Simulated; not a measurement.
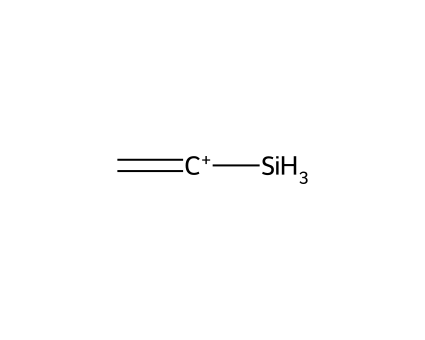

Structural formula above. State: charge +1, singlet. The geometry was computed by an optimisation with PBE0-D4/def2-TZVP. No frequency run is at hand to confirm it as a minimum.

Describe the 3D structure.

Formula C₂H₅Si⁺. Its SMILES string is `C=[C+][SiH3]`. It has no ring. Among its groups: Si–H bond. The point group is Cs. Coordination, clear cases only: 1 C trigonal planar; 1 C linear.

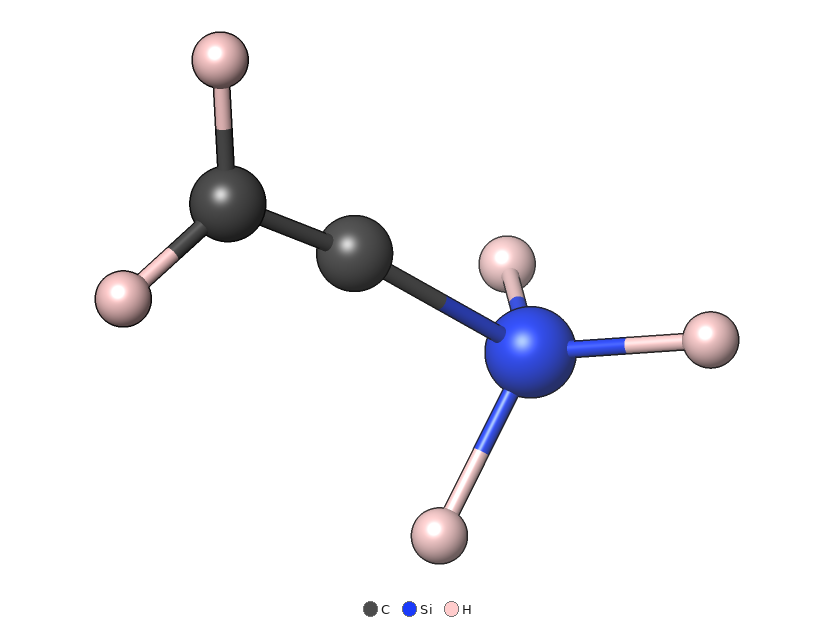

Timing: the PBE0-D4/def2-TZVP relaxation behind this (8 atoms in its input) took 25 s on 2 threads of Arm Neoverse V1. The host was shared, so the time is rough. The program was a development build.
